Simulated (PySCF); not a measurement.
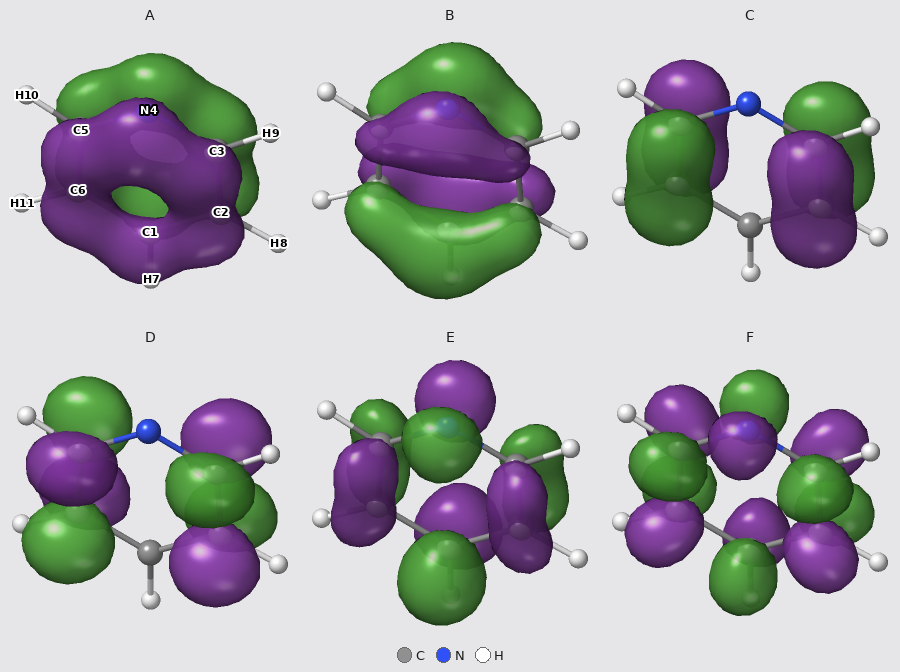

*C5H5N, SMILES `c1ccncc1`. Natural orbitals of the π active space, CASSCF(6,6), triplet state at the geometry of the singlet, in order of falling occupation.*

Level of theory: def2-SVP basis (PySCF), at a geometry from GFN2-xTB. No frequency check shows the geometry to be a minimum.

Cartesian coordinates (Å):

```
C1      -0.0024    1.3736    0.0000
C2      -1.1932    0.6649    0.0000
C3      -1.1321   -0.7208    0.0000
N4       0.0025   -1.3989    0.0000
C5       1.1345   -0.7170    0.0000
C6       1.1909    0.6689    0.0000
H7      -0.0043    2.4544    0.0000
H8      -2.1449    1.1736    0.0000
H9      -2.0334   -1.3205    0.0000
H10      2.0379   -1.3136    0.0000
H11      2.1409    1.1809    0.0000
```

What are the natural occupation numbers?

A 1.91, B 1.59, C 1.34, D 0.66, E 0.41, F 0.09.

Where does the lowest triplet lie relative to the singlet, at this geometry and within this active space?

4.63 eV above it by strongly contracted NEVPT2 (+4.08 eV by CASSCF); a small basis tends to put such gaps a few tenths of an eV too high. This is a vertical energy for π states alone; a state that uses lone pairs or σ orbitals may lie lower.

Cost: the PySCF run behind this (11 atoms in its input) took 43 s on one thread of Arm Neoverse V1. The host was shared with other jobs.
